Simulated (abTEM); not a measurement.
# How SrTl diffracts electrons along [110]

SrTl in the cubic space group Pm3̄m, a = 4.135 Å. A parallel beam of 300 keV electrons enters along [110]; the intensities behind ever thicker crystals come from a multislice simulation (abTEM), averaged over 3 snapshots of vibrating atoms. Each diffracted beam stands for itself alone; its equivalents by symmetry are as strong.

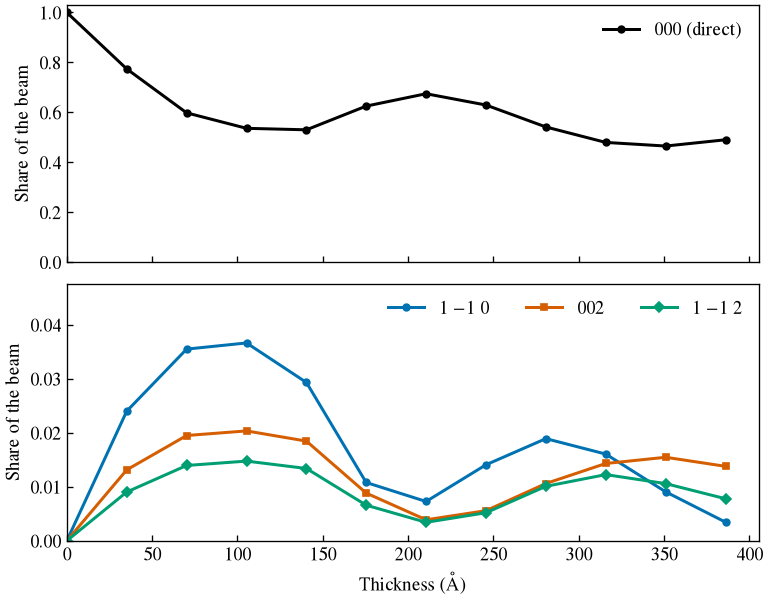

The direct beam falls to 53 % near 140 Å and is back at 67 % near 210 Å. Electrons scatter so strongly that those in the diffracted beams are scattered back again; in thick crystals intensity swings to and fro between the beams. The strongest diffracted beam, 1 −1 0, reaches 3.7 % at 105 Å. The potential includes the change by bonding. With free atoms instead, the largest difference among the thicknesses shown is on 000 at 210 Å: 67.7 instead of 67.5 %. Whether SrTl takes this structure at room conditions isn't tested here.

Run time: 26 s on 1 thread of Arm Neoverse V1, shared host (abTEM, diffraction pattern, SrTl).
